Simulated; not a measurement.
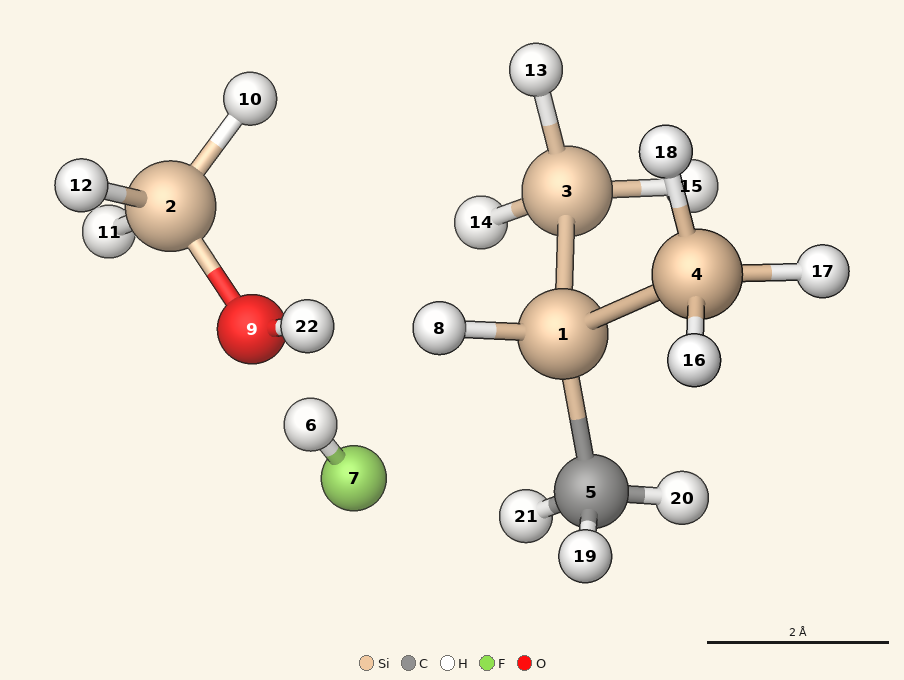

Atoms carry their numbers in the input. The computed structure is the end point of a PBE0-D4/def2-TZVP optimisation. No frequency run is at hand to confirm it as a minimum.

List the bonds and their lengths. Leave out bonds to hydrogen.

```
   bond  length (Å)
Si1–Si3       2.342
Si1–Si4       2.340
 Si1–C5       1.875
 Si2–O9       1.665
```

Time and hardware: the PBE0-D4/def2-TZVP run behind this took 8.2 min of wall time on one NVIDIA H100 GPU, with 4 threads of AMD EPYC 7R13. Shared host and GPU; development build.
